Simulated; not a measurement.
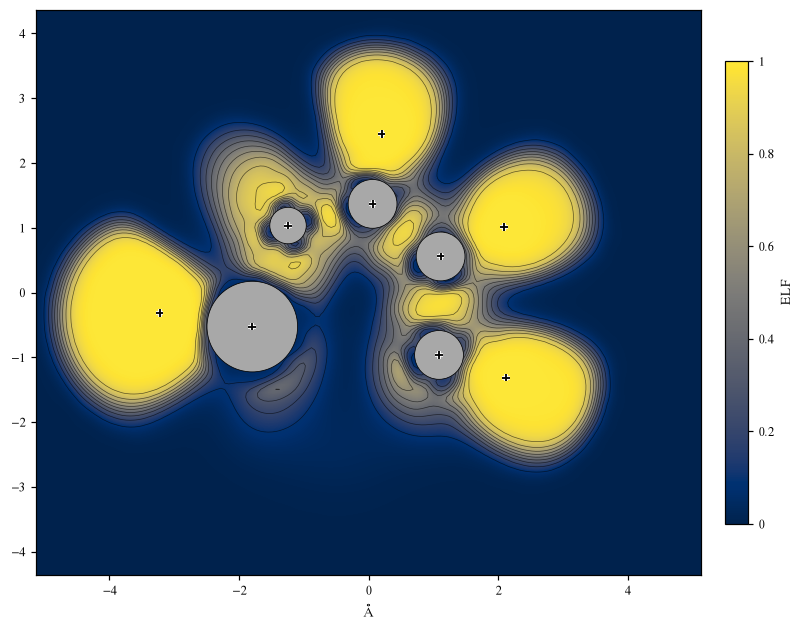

The electron localisation function on a plane through atoms (crosses mark nuclei in the plane; grey discs cover the cores).

Computed with isolated molecule in a Gaussian basis; Hartree-Fock.

Candidates:
A. Cl₂O₂S (SMILES O=S(=O)(Cl)Cl)
B. C₇H₈OSi
C. FGeH₃ (SMILES [F][GeH3])

Which system is this?

Candidate B: C₇H₈OSi on the plane of atoms O9, Si6 and H15, which holds C, Si, O and H. C–C (1.33 Å): the ELF peaks at about 0.95 between the atoms (a short, multiple covalent bond). C–O (1.35 Å): the ELF peaks at about 0.95 between the atoms: a polar covalent bond.

Cost: 3 timed runs behind this needed 1.2 to 3.3 s of wall time each, on 1 to 8 threads of Arm Neoverse V2 or Intel Xeon 6975P-C (Granite Rapids). Shared hosts; development build.
